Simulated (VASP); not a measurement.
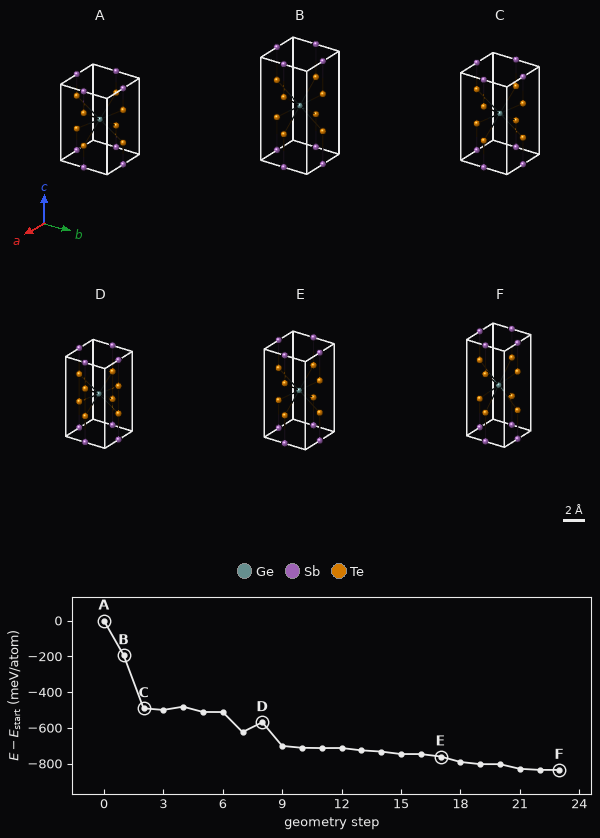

Frames of a relaxation of a crystal of GeSb₂Te₄ (a generated structure, set up in P4/mmm), marked on the history of the run. A ball-and-stick model of the cell of the calculation, seen from a free direction.

The run lets cell and atoms move.

These are results of VASP 6.6.1, Kohn-Sham DFT of a periodic cell, PBE, VASP PAW PBE potentials, recommended, not measurements.

The input:
```
ALGO = Fast
EDIFF = 1E-4
EDIFFG = -0.08
ENCUT = 520
GGA = PE
IBRION = 2
ISIF = 3
ISMEAR = 0
LASPH = True
LCHARG = False
LREAL = False
LWAVE = False
NELM = 60
NSW = 24
PREC = Normal
SIGMA = 0.15
```

Launched with:
```bash
cat potpaw_PBE.64/Ge_d/POTCAR potpaw_PBE.64/Sb/POTCAR potpaw_PBE.64/Te/POTCAR > POTCAR
mpirun -np 4 vasp_std > vasp.out
```

Describe the path.

The relaxation stopped without meeting its thresholds, so the last structure isn't shown to be converged. The largest moves relative to the cell, 0.15 Å, are those of Te atoms. Sb and Ge stay in place. The drawn cell changes as follows: a = b 5.562 → 4.536 Å (−18.5 %), c 8.314 → 10.493 Å (+26.2 %); the volume changes by −16.1 %. Near-neighbour distances that change, for instance: Sb–Te 2.369 → 3.142 Å, Te–Te 3.933 → 3.207 Å, Te–Te 3.577 → 4.209 Å, Ge–Te 3.306 → 3.094 Å. The space group stays P4/mmm (No. 123). Over 23 geometry steps the energy falls by 835 meV per atom. The largest force component goes from 6 to 0.1 eV/Å. Pressure: 10.07 GPa at the start and 0.62 GPa at the end. The volume changes by over a tenth within one run on a fixed set of plane waves, so the end point should be relaxed again from the new cell. From step 0 to 1: Te atoms move most (0.39 Å), volume +32.7 %, energy −194 meV per atom. From step 1 to 2: Te atoms move most (0.14 Å), volume −14.0 %, energy −296 meV per atom. From step 2 to 8: Te atoms move most (0.19 Å), volume −34.5 %, energy −78.1 meV per atom. From step 8 to 17: Te atoms move most (0.09 Å), volume +21.4 %, energy −192 meV per atom. From step 17 to 23: Te atoms move most (0.19 Å), volume −7.5 %, energy −75.1 meV per atom.

```
step  E − E(0), meV/atom  largest force component, eV/Å  pressure, GPa  volume, Å³/atom
   0                0.00                         6.0181          10.07           36.742
   1             -194.09                         0.2602          -7.22           48.775
   2             -490.50                         0.6795          -5.01           41.947
   3             -499.62                         0.8186          -4.78           41.511
   4             -481.42                         1.8712          -0.74           39.136
   5             -511.00                         1.0797          -3.59           40.727
   6             -511.44                         1.1985          -3.19           40.435
   7             -623.50                         1.2012          -2.38           36.900
   8             -568.56                         1.0166          11.96           27.458
   9             -700.95                         0.8992          -0.07           33.501
  10             -711.47                         0.4433           2.61           31.361
  11             -713.01                         0.5727           1.13           31.883
  12             -712.62                         0.5099           2.59           31.626
  13             -725.68                         0.9151           1.63           31.258
  14             -732.62                         0.4191           1.64           31.424
  15             -746.44                         0.3377          -0.91           32.992
  16             -746.55                         0.3358          -1.40           33.237
  17             -760.27                         0.3483          -1.89           33.337
  18             -790.66                         0.2941          -2.46           33.542
  19             -802.98                         0.0116          -2.94           33.558
  20             -803.11                         0.2384          -2.71           33.601
  21             -829.05                         0.1601          -0.83           31.924
  22             -835.10                         0.1134           0.33           31.026
  23             -835.38                         0.1013           0.62           30.835
```

The PBE cell relaxation behind this (7 atoms in its input) lasted 2.3 min of wall time on 4 MPI ranks of Intel Xeon 6975P-C (Granite Rapids). The host was shared, so the time is rough.
